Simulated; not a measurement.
# UCCSD/def2-SVP run of SiNH3ClO (SMILES [NH][SiH](O)Cl)

Aim: the energy change on altering one bond length of SiNH3ClO at UCCSD/def2-SVP, from 2 runs. 

The calculation is run with an electronic-structure code.

127 further runs of the same task are left out: 1 that didn't finish, 126 set aside as unsound or not needed. Runs told in other sessions of the task aren't counted.

## 1. Starting point

The species is SiNH3ClO (7 atoms), meant as a doublet with charge 0. SMILES: `[NH][SiH](O)Cl`. The shape is that of a PBE0-D4/def2-TZVP optimisation. This is one conformer, not always the lowest.

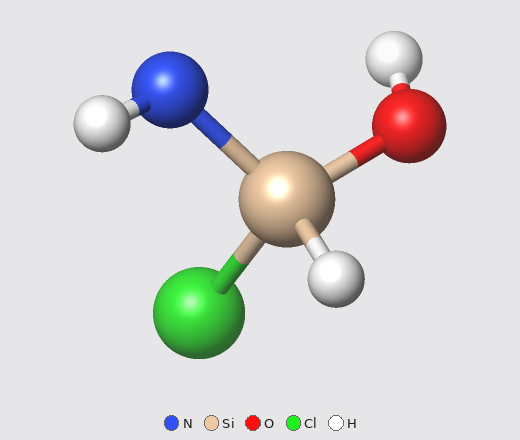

Viewed from a chosen angle; nitrogen blue, silicon light orange, oxygen red, chlorine green, hydrogen white.

## 2. The energy at UCCSD/def2-SVP

Contents of in.yaml:

```yaml
crystal:
  periodic: [false, false, false]
  atoms:
    - {symbol: "N", position_ang: [-0.309900, 1.111500, -0.879100]}
    - {symbol: Si, position_ang: [-0.073900, -0.114300, 0.330400]}
    - {symbol: O, position_ang: [1.465600, -0.630300, 0.304800]}
    - {symbol: Cl, position_ang: [-1.390000, -1.593900, -0.221000]}
    - {symbol: H, position_ang: [-1.151500, 1.677300, -0.756300]}
    - {symbol: H, position_ang: [-0.348600, 0.280200, 1.724700]}
    - {symbol: H, position_ang: [1.869600, -0.798400, -0.549200]}
basis:
  gaussian:
    orbitals: def2-SVP
scf:
  omitted_lower_state_checks: [cluster_reference, increment]
magnetization:
  spin_polarized: true
  initial_magnetization: 1
correlation:
  method: ccsd
  frozen_orbitals: {Cl: 5, H: 0, "N": 1, O: 1, Si: 5}
accuracy: high
```

Run with:

```
$ dft run in.yaml --threads 1 --pin off --max-ram 3480MiB --events-out events.jsonl --progress --plain --runs-dir runs
```

Output:

```text
Warning: RAYON_NUM_THREADS=1 ignored (pool sized by the plan → 1); use --threads N
Functional definition: HF
  name "HF"
  exchange = exact_x
  correlation = 0
these checks for a lower state are left out or cut short: cluster_reference, increment
1659 factors; integrals over basis functions are off by at most 4.1e-9 eV
mean field evaluation 1: about -23921.5944 eV, gradient 2.6e1 eV
mean field evaluation 2: about -23921.6052 eV, gradient 2.6e1 eV
mean field evaluation 4: about -23924.9147 eV, gradient 2.6e0 eV
mean field evaluation 8: about -23924.9901 eV, gradient 1.6e-1 eV
mean field evaluation 16: about -23924.8124 eV, gradient 2.6e0 eV
mean field -23924.99077783 eV, -879.2271941441 hartree, gradient 3.2e-8 eV, S^2 0.757215; 3 other end points of the search recorded, 0 dependent functions left out
12 core orbitals not correlated: weight in the atoms' cores, before any rotation towards them, 1.000 or more for the frozen orbitals, at most 0.000 for the correlated occupied ones
reference -23924.99077783 eV, -879.2271941441 hartree; 13, 12 occupied and 54, 55 virtual orbitals, 1659 factors
second order -14.72263062 eV of doubles, -0.00000000 eV of singles
cycle   1  -15.40597880 eV  change   -6.8e-1 eV  update   8.0e-2
cycle   2  -15.74152985 eV  change   -3.4e-1 eV  update   2.4e-2
cycle   3  -15.82595153 eV  change   -8.4e-2 eV  update   1.3e-2
cycle   4  -15.82614821 eV  change   -2.0e-4 eV  update   4.6e-3
cycle   5  -15.82511391 eV  change    1.0e-3 eV  update   2.5e-3
cycle   6  -15.82585915 eV  change   -7.5e-4 eV  update   1.1e-3
cycle   7  -15.82603275 eV  change   -1.7e-4 eV  update   5.5e-4
cycle   8  -15.82608112 eV  change   -4.8e-5 eV  update   3.7e-4
cycle   9  -15.82610641 eV  change   -2.5e-5 eV  update   3.0e-4
cycle  10  -15.82598291 eV  change    1.2e-4 eV  update   2.4e-4
cycle  11  -15.82606063 eV  change   -7.8e-5 eV  update   1.6e-4
cycle  12  -15.82611611 eV  change   -5.5e-5 eV  update   8.0e-5
cycle  13  -15.82612242 eV  change   -6.3e-6 eV  update   3.6e-5
cycle  14  -15.82611793 eV  change    4.5e-6 eV  update   1.6e-5
cycle  15  -15.82610822 eV  change    9.7e-6 eV  update   7.3e-6
cycle  16  -15.82610658 eV  change    1.6e-6 eV  update   3.1e-6
cycle  17  -15.82610692 eV  change   -3.5e-7 eV  update   1.7e-6
cycle  18  -15.82610720 eV  change   -2.8e-7 eV  update   7.9e-7
cycle  19  -15.82610728 eV  change   -7.8e-8 eV  update   4.0e-7
cycle  20  -15.82610723 eV  change    4.7e-8 eV  update   2.1e-7
cycle  21  -15.82610717 eV  change    5.9e-8 eV  update   1.1e-7
cycle  22  -15.82610715 eV  change    2.1e-8 eV  update   7.0e-8
cycle  23  -15.82610714 eV  change    1.3e-8 eV  update   5.0e-8
cycle  24  -15.82610713 eV  change    6.3e-9 eV  update   4.2e-8
cycle  25  -15.82610713 eV  change    4.8e-9 eV  update   3.7e-8
cycle  26  -15.82610713 eV  change   -6.3e-9 eV  update   3.4e-8
cycle  27  -15.82610725 eV  change   -1.2e-7 eV  update   8.9e-8
cycle  28  -15.82610725 eV  change   -1.9e-9 eV  update   3.3e-8
cycle  29  -15.82610725 eV  change  -3.2e-10 eV  update   2.4e-8
cycle  30  -15.82610726 eV  change   -3.0e-9 eV  update   2.0e-8
cycle  31  -15.82610726 eV  change   -4.8e-9 eV  update   1.3e-8
cycle  32  -15.82610726 eV  change   4.6e-10 eV  update   6.1e-9
cycle  33  -15.82610726 eV  change   5.6e-10 eV  update   2.4e-9
Total energy: -23940.81688509 eV, -879.8087928586 hartree
Checks for a lower state left out: cluster_reference, increment
```

Wall time 45 s (1 thread of Arm Neoverse V1, shared host); peak memory 0.64 GiB.

## 3. The distorted shape at the same level

Contents of in.yaml:

```yaml
crystal:
  periodic: [false, false, false]
  atoms:
    - {symbol: "N", position_ang: [0.110918, 0.828588, -0.940503]}
    - {symbol: Si, position_ang: [0.346918, -0.397212, 0.268997]}
    - {symbol: O, position_ang: [1.886418, -0.913212, 0.243397]}
    - {symbol: Cl, position_ang: [-0.969182, -1.876812, -0.282403]}
    - {symbol: H, position_ang: [-1.151500, 1.677300, -0.756300]}
    - {symbol: H, position_ang: [0.072218, -0.002712, 1.663297]}
    - {symbol: H, position_ang: [2.290418, -1.081312, -0.610603]}
basis:
  gaussian: {orbitals: def2-SVP}
magnetization: {spin_polarized: true, initial_magnetization: 1}
correlation: {method: ccsd, frozen_orbitals: {Cl: 5, H: 0, "N": 1, O: 1, Si: 5}}
accuracy: high
scf: {omitted_lower_state_checks: [cluster_reference, increment]}
```

Run with:

```
$ dft run in.yaml --threads 1 --pin off --max-ram 3480MiB --events-out events.jsonl --progress --plain --runs-dir runs
```

Output:

```text
Warning: RAYON_NUM_THREADS=1 ignored (pool sized by the plan → 1); use --threads N
[... 4 set-up lines as earlier in the session ...]
these checks for a lower state are left out or cut short: cluster_reference, increment
1660 factors; integrals over basis functions are off by at most 6.3e-9 eV
mean field evaluation 1: about -23919.0516 eV, gradient 2.5e1 eV
mean field evaluation 2: about -23919.1247 eV, gradient 2.5e1 eV
mean field evaluation 4: about -23922.2987 eV, gradient 2.6e0 eV
mean field evaluation 8: about -23922.4279 eV, gradient 7.2e-1 eV
mean field evaluation 16: about -23922.5778 eV, gradient 1.2e-2 eV
mean field evaluation 32: about -23916.9642 eV, gradient 2.7e1 eV
mean field -23922.57780875 eV, -879.1385191660 hartree, gradient 2.9e-8 eV, S^2 1.054873; 3 other end points of the search recorded, 0 dependent functions left out
12 core orbitals not correlated: weight in the atoms' cores, before any rotation towards them, 1.000 or more for the frozen orbitals, at most 0.000 for the correlated occupied ones
reference -23922.57780875 eV, -879.1385191660 hartree; 13, 12 occupied and 54, 55 virtual orbitals, 1660 factors
second order -14.51658801 eV of doubles, -0.00000000 eV of singles
cycle   1  -15.23786830 eV  change   -7.2e-1 eV  update   1.0e-1
cycle   2  -15.70384052 eV  change   -4.7e-1 eV  update   5.0e-2
cycle   3  -15.93771318 eV  change   -2.3e-1 eV  update   3.8e-2
cycle   4  -16.02696834 eV  change   -8.9e-2 eV  update   2.4e-2
cycle   5  -16.05047436 eV  change   -2.4e-2 eV  update   1.1e-2
cycle   6  -16.05928218 eV  change   -8.8e-3 eV  update   5.3e-3
cycle   7  -16.06452082 eV  change   -5.2e-3 eV  update   3.0e-3
cycle   8  -16.06611243 eV  change   -1.6e-3 eV  update   1.7e-3
cycle   9  -16.06628103 eV  change   -1.7e-4 eV  update   8.7e-4
cycle  10  -16.06657388 eV  change   -2.9e-4 eV  update   4.4e-4
cycle  11  -16.06676986 eV  change   -2.0e-4 eV  update   2.8e-4
cycle  12  -16.06698945 eV  change   -2.2e-4 eV  update   2.2e-4
cycle  13  -16.06704353 eV  change   -5.4e-5 eV  update   1.7e-4
cycle  14  -16.06696434 eV  change    7.9e-5 eV  update   1.2e-4
cycle  15  -16.06688474 eV  change    8.0e-5 eV  update   8.0e-5
cycle  16  -16.06687004 eV  change    1.5e-5 eV  update   4.7e-5
cycle  17  -16.06690496 eV  change   -3.5e-5 eV  update   2.8e-5
cycle  18  -16.06693833 eV  change   -3.3e-5 eV  update   1.5e-5
cycle  19  -16.06695624 eV  change   -1.8e-5 eV  update   8.3e-6
cycle  20  -16.06695793 eV  change   -1.7e-6 eV  update   4.4e-6
cycle  21  -16.06695813 eV  change   -2.1e-7 eV  update   2.7e-6
cycle  22  -16.06695742 eV  change    7.1e-7 eV  update   1.6e-6
cycle  23  -16.06695749 eV  change   -6.8e-8 eV  update   8.8e-7
cycle  24  -16.06695819 eV  change   -7.0e-7 eV  update   5.3e-7
cycle  25  -16.06695865 eV  change   -4.5e-7 eV  update   3.8e-7
cycle  26  -16.06695910 eV  change   -4.5e-7 eV  update   2.7e-7
cycle  27  -16.06695938 eV  change   -2.8e-7 eV  update   2.1e-7
cycle  28  -16.06695950 eV  change   -1.2e-7 eV  update   1.6e-7
cycle  29  -16.06695957 eV  change   -7.0e-8 eV  update   1.4e-7
cycle  30  -16.06695959 eV  change   -2.0e-8 eV  update   1.2e-7
cycle  31  -16.06695959 eV  change   -3.9e-9 eV  update   9.4e-8
cycle  32  -16.06695958 eV  change    7.0e-9 eV  update   7.1e-8
cycle  33  -16.06695955 eV  change    3.6e-8 eV  update   5.0e-8
cycle  34  -16.06695937 eV  change    1.8e-7 eV  update   9.9e-8
cycle  35  -16.06695934 eV  change    3.1e-8 eV  update   3.2e-8
cycle  36  -16.06695932 eV  change    1.4e-8 eV  update   1.3e-8
cycle  37  -16.06695931 eV  change    1.1e-8 eV  update   6.9e-9
cycle  38  -16.06695931 eV  change    7.3e-9 eV  update   3.7e-9
cycle  39  -16.06695930 eV  change    6.8e-9 eV  update   2.3e-9
cycle  40  -16.06695930 eV  change    2.9e-9 eV  update   1.2e-9
Total energy: -23938.64476805 eV, -879.7289690296 hartree
Checks for a lower state left out: cluster_reference, increment
```

Run time: 53 s. Hardware: 1 thread of Arm Neoverse V1, shared host; peak memory 0.63 GiB.

## 4. What came out

Level: UCCSD/def2-SVP, 12 core orbitals frozen.

| quantity | value |
| --- | --- |
| first shape: total energy | -879.80879 Eh |
| first shape: correlation energy (12 core orbitals frozen) | -581.6 mEh |
| first shape: ⟨S²⟩ of the reference determinant | 0.757 |
| first shape: T1 diagnostic | 0.012 |
| distorted shape: total energy | -879.72897 Eh |
| distorted shape: correlation energy (12 core orbitals frozen) | -590.4 mEh |
| distorted shape: ⟨S²⟩ of the reference determinant | 1.055 |
| distorted shape: T1 diagnostic | 0.039 |
| energy change with the N1–H5 bond stretched from 1.022 to 1.532 Å | 2.172 eV |

**Reading.** With the N1–H5 bond stretched from 1.022 to 1.532 Å the energy rises by 2.17 eV (50 kcal/mol). The first shape isn't relaxed at this level, so the change isn't measured from a minimum. ⟨S²⟩ (distorted shape) is 1.05 where a pure doublet has 0.75: the reference is spin-contaminated.
